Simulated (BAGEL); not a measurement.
# CH8B2 (diborane mono Me) at HF/STO-3G (density fitting with qzvpp-jkfit)

What is the vertical electron affinity of CH8B2 (diborane mono Me) at HF/STO-3G (density fitting with qzvpp-jkfit)? 

Program for the calculation: BAGEL 1.2.2.

2 further runs of the same task are left out: 1 that didn't finish, 1 set aside as unsound or not needed.

## (1) The molecule

CH8B2 has 11 atoms, charge 0, and is taken as a singlet. The shape is that of a GFN2-xTB optimisation.

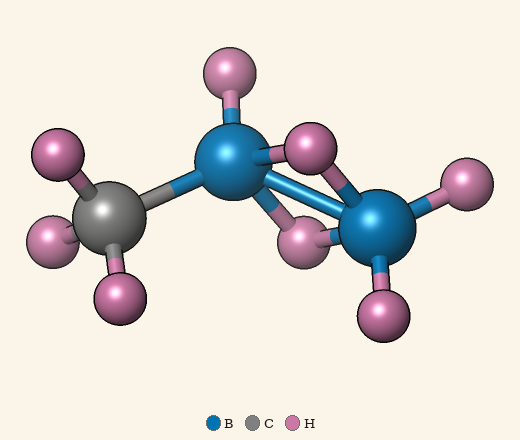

The structure, seen from a chosen angle (boron blue, carbon grey, hydrogen pink).

## (2) A single-point energy at HF/STO-3G (density fitting with qzvpp-jkfit)

The input, hf.json:

```json
{ "bagel" : [

{
  "title" : "molecule",
  "basis" : "sto-3g",
  "df_basis" : "qzvpp-jkfit",
  "angstrom" : true,
  "geometry" : [
    { "atom" : "B", "xyz" : [      -0.376320,       0.465420,       0.016470 ] },
    { "atom" : "C", "xyz" : [      -0.993740,      -0.833680,       0.711750 ] },
    { "atom" : "H", "xyz" : [      -1.034450,       1.440940,      -0.006150 ] },
    { "atom" : "H", "xyz" : [       0.844690,       0.745310,       0.471880 ] },
    { "atom" : "B", "xyz" : [       1.282430,       0.478710,      -0.724670 ] },
    { "atom" : "H", "xyz" : [       1.708330,       1.449990,      -1.229470 ] },
    { "atom" : "H", "xyz" : [       1.960560,      -0.480340,      -0.717480 ] },
    { "atom" : "H", "xyz" : [       0.100300,       0.204940,      -1.198170 ] },
    { "atom" : "H", "xyz" : [      -1.915170,      -1.143750,       0.221340 ] },
    { "atom" : "H", "xyz" : [      -1.256090,      -0.639390,       1.750940 ] },
    { "atom" : "H", "xyz" : [      -0.320540,      -1.688150,       0.703570 ] }
  ]
},

{ "title" : "hf" },

{ "title" : "print", "file" : "orbitals.molden", "orbitals" : true }

]}
```

Command:

```bash
$ BAGEL_NUM_THREADS=1 BAGEL hf.json > hf.out
```

The program printed:

```text
* using 1 threads per process

  ===============================================================
  ===============================================================

  *** Geometry ***

  { "atom" : "B", "xyz" : [     -0.711142,      0.879516,      0.031124 ] },
  { "atom" : "C", "xyz" : [     -1.877896,     -1.575427,      1.345013 ] },
  { "atom" : "H", "xyz" : [     -1.954827,      2.722982,     -0.011622 ] },
  { "atom" : "H", "xyz" : [      1.596233,      1.408432,      0.891724 ] },
  { "atom" : "B", "xyz" : [      2.423441,      0.904631,     -1.369428 ] },
  { "atom" : "H", "xyz" : [      3.228276,      2.740084,     -2.323362 ] },
  { "atom" : "H", "xyz" : [      3.704921,     -0.907711,     -1.355841 ] },
  { "atom" : "H", "xyz" : [      0.189540,      0.387280,     -2.264213 ] },
  { "atom" : "H", "xyz" : [     -3.619147,     -2.161374,      0.418272 ] },
  { "atom" : "H", "xyz" : [     -2.373666,     -1.208272,      3.308797 ] },
  { "atom" : "H", "xyz" : [     -0.605733,     -3.190141,      1.329555 ] },

  Number of auxiliary basis functions:      369

  Since a DF basis is specified, we compute 2- and 3-index integrals:
    o Being stored without compression. Storage requirement is 0.002 GB

  Number of basis functions:       23
  Number of electrons      :       24

    * METHOD: MOLECULE                             0.09

  *** RHF ***

  === Nuclear Repulsion ===
    66.3539885817

      * DIIS with orbital gradients will be used.

  === RHF iteration (sto-3g) ===
      0        -90.71163334          0.01323051           0.00
      1        -90.75235608          0.00310390           0.00
      2        -90.75495326          0.00045231           0.00
      3        -90.75500592          0.00006406           0.00
      4        -90.75500680          0.00001223           0.00
      5        -90.75500683          0.00000166           0.00
      6        -90.75500683          0.00000037           0.00
      7        -90.75500683          0.00000006           0.00
      8        -90.75500683          0.00000002           0.00
      9        -90.75500683          0.00000000           0.00
    * SCF iteration converged.

    * Permanent dipole moment:
           (    0.139704,     0.065631,    -0.083032) a.u.

    * METHOD: HF                                   0.08

    * METHOD: PRINT                                0.00

  ===============================================================
```

Run time: 0.38 s. Hardware: 1 thread of AMD EPYC 7B13 (Zen 3), shared host; peak memory 0.079 GiB.

## (3) The doublet anion, same level

The input, input.json:

```json
{ "bagel" : [

{
  "title" : "molecule",
  "basis" : "sto-3g",
  "df_basis" : "qzvpp-jkfit",
  "angstrom" : true,
  "geometry" : [
    { "atom" : "B", "xyz" : [   -0.376320,    0.465420,    0.016470 ] },
    { "atom" : "C", "xyz" : [   -0.993740,   -0.833680,    0.711750 ] },
    { "atom" : "H", "xyz" : [   -1.034450,    1.440940,   -0.006150 ] },
    { "atom" : "H", "xyz" : [    0.844690,    0.745310,    0.471880 ] },
    { "atom" : "B", "xyz" : [    1.282430,    0.478710,   -0.724670 ] },
    { "atom" : "H", "xyz" : [    1.708330,    1.449990,   -1.229470 ] },
    { "atom" : "H", "xyz" : [    1.960560,   -0.480340,   -0.717480 ] },
    { "atom" : "H", "xyz" : [    0.100300,    0.204940,   -1.198170 ] },
    { "atom" : "H", "xyz" : [   -1.915170,   -1.143750,    0.221340 ] },
    { "atom" : "H", "xyz" : [   -1.256090,   -0.639390,    1.750940 ] },
    { "atom" : "H", "xyz" : [   -0.320540,   -1.688150,    0.703570 ] }
  ]
},
{ "title" : "uhf", "charge" : -1, "nopen" : 1 },
{ "title" : "print", "file" : "orbitals.molden", "orbitals" : true }

]}
```

Command:

```bash
$ BAGEL_NUM_THREADS=1 BAGEL input.json > input.out
```

The program printed:

```text
* using 1 threads per process

  ===============================================================
  ===============================================================

  *** Geometry ***

  { "atom" : "B", "xyz" : [     -0.711142,      0.879516,      0.031124 ] },
  { "atom" : "C", "xyz" : [     -1.877896,     -1.575427,      1.345013 ] },
  { "atom" : "H", "xyz" : [     -1.954827,      2.722982,     -0.011622 ] },
  { "atom" : "H", "xyz" : [      1.596233,      1.408432,      0.891724 ] },
  { "atom" : "B", "xyz" : [      2.423441,      0.904631,     -1.369428 ] },
  { "atom" : "H", "xyz" : [      3.228276,      2.740084,     -2.323362 ] },
  { "atom" : "H", "xyz" : [      3.704921,     -0.907711,     -1.355841 ] },
  { "atom" : "H", "xyz" : [      0.189540,      0.387280,     -2.264213 ] },
  { "atom" : "H", "xyz" : [     -3.619147,     -2.161374,      0.418272 ] },
  { "atom" : "H", "xyz" : [     -2.373666,     -1.208272,      3.308797 ] },
  { "atom" : "H", "xyz" : [     -0.605733,     -3.190141,      1.329555 ] },

  Number of auxiliary basis functions:      369

  Since a DF basis is specified, we compute 2- and 3-index integrals:
    o Being stored without compression. Storage requirement is 0.002 GB

  Number of basis functions:       23
  Number of electrons      :       24

    * METHOD: MOLECULE                             0.09

  *** Open-shell HF ***

  === Nuclear Repulsion ===
    66.3539885817

      * DIIS with orbital gradients will be used.

  === UHF iteration (sto-3g) ===
      0        -90.49154391          0.02520318           0.01
      1        -90.53560209          0.00596921           0.01
      2        -90.53939746          0.00160004           0.01
      3        -90.54015759          0.00010949           0.01
      4        -90.54026694          0.00004014           0.01
      5        -90.54030575          0.00001218           0.01
      6        -90.54032053          0.00000359           0.01
      7        -90.54032365          0.00000135           0.01
      8        -90.54032422          0.00000076           0.01
      9        -90.54032435          0.00000026           0.01
     10        -90.54032435          0.00000012           0.01
     11        -90.54032435          0.00000006           0.01
     12        -90.54032435          0.00000002           0.01
     13        -90.54032435          0.00000000           0.01
    * SCF iteration converged.

    * S^2 (UHF) is 0.7765

    * Permanent dipole moment:
           (    0.827293,     0.760588,    -0.614003) a.u.

    * METHOD: UHF                                  0.14

    * METHOD: PRINT                                0.00

  ===============================================================
```

It took 0.46 s on 1 thread of AMD EPYC 7B13 (Zen 3), shared host; peak memory 0.079 GiB.

## (4) Outcome

At HF/STO-3G (density fitting with qzvpp-jkfit):

| quantity | value |
| --- | --- |
| singlet CH8B2: total energy | -90.75501 Eh |
| singlet CH8B2: dipole moment | 0.45 D |
| singlet CH8B2: HOMO energy | -11.63 eV |
| singlet CH8B2: LUMO energy | 6.83 eV |
| singlet CH8B2: HOMO–LUMO gap | 18.46 eV |
| doublet anion: total energy | -90.54032 Eh |
| doublet anion: ⟨S²⟩ | 0.776 |
| vertical electron affinity (to the doublet anion) | -5.842 eV |

The anion lies 5.84 eV (564 kJ/mol) above the neutral: the electron isn't bound at this level, and such a value depends on the basis. Without diffuse functions anions come out too high. Hartree–Fock misses the correlation that binds many anions. In a minimal basis such a difference can be off by several eV, whatever the method.
